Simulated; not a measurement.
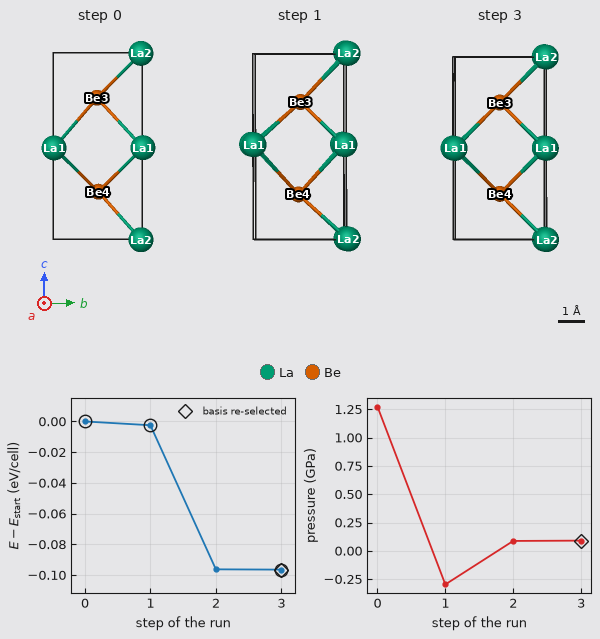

Frames of a relaxation of crystalline LaBe (a generated structure, set up in P1) (coarse preliminary run), marked on the history of the run. The picture is a ball-and-stick view of the cell of the calculation, seen along the a axis.

Computed with DFT PBE, scalar-relativistic, plane waves, PAW.

Input file:
```yaml
crystal:
  lattice:
    - [-3.5539801119, -0.0175438865, 0.0802881566]
    - [0.0802881566, -0.0044416711, -3.5036139829]
    - [-0.0350877729, -7.342999862, -0.0088833422]
  atoms:
    - { symbol: La, position: [1.0063498435, 1.0097912083, 0.4902189844] }
    - { symbol: La, position: [-0.0088756232, -0.0123458853, -0.0037526776] }
    - { symbol: Be, position: [0.4836244543, 0.4932945906, 0.7588139564] }
    - { symbol: Be, position: [0.5189013254, 0.5092600865, 0.2547197369] }
basis:
  ecutwfc: 420
kpoints:
  mp_grid: { grid: [6, 6, 4] }
hamiltonian:
  xc: pbe
scf:
  occupations: { method: gaussian, width: 0.2 }
  lower_state_search: "off"
output:
  forces: true
  stress: true
  eigenvalues: true
relax:
  adjacent_minimum: "off"
  f_tol: 0.025
  max_steps: 60
  cell: { stress_tol: 0.25 }
```

Command:
```bash
dft run input.yaml --threads 1 --pin off --max-ram 2048MiB --backend cpu --events-out ev --progress --plain --runs-dir out
```

**What happens along the run?**

Be3 moves most relative to the cell: 0.092 Å along [2 1 −1]. By element the largest moves are Be 0.092 Å, La 0.084 Å. The volume changes by +1.9 %, with a 3.555 → 3.600 Å (+1.3 %), b 3.505 → 3.595 Å (+2.6 %), c 7.343 → 7.192 Å (−2.1 %), α 89.9° → 90.0°, β 89.4° → 90.0°, γ 92.6° → 90.0°. Among the contacts that change: La1–Be4 2.978 → 3.114 Å, La2–Be3 2.981 → 3.117 Å, La1–La2 3.716 → 3.596 Å, La1–Be3 3.232 → 3.113 Å. The space group (tolerance 0.01 Å) goes from P1 (No. 1) to Pm-3m (No. 221). The energy falls by 96.4 meV per cell of the calculation in 2 accepted moves (3 points after the start). Largest force component: 0.36 eV/Å at the start, 0.0087 eV/Å at the end. Pressure: 1.27 GPa at the start and 0.09 GPa at the end. At 1 point the geometry stayed and the basis and grid were re-selected for the new cell (energy shift of 0.2 meV per cell of the calculation at most each time). Energy changes below include the shifts from bases selected anew. From step 0 to 1: La and Be atoms move most (0.19 Å), volume +3.4 %, energy −2.5 meV per cell of the calculation. From step 1 to 3: La and Be atoms move most (0.11 Å), volume −1.5 %, energy −94.0 meV per cell of the calculation.

```
step  E − E(0), meV/atom  largest force component, eV/Å  pressure, GPa  volume, Å³/atom                      note
   0                0.00                         0.3584           1.27           22.846                          
   1               -0.62                         0.4648          -0.30           23.628                          
   2              -24.06                         0.0087           0.09           23.273                          
   3              -24.11                         0.0087           0.09           23.273  same geometry, new basis
```

Timing: the PBE cell relaxation behind this (4 atoms in its input) took 65 s of wall time on one thread of Arm Neoverse V1, with a peak memory of 0.39 GiB. The host was shared, and the program was a development build.
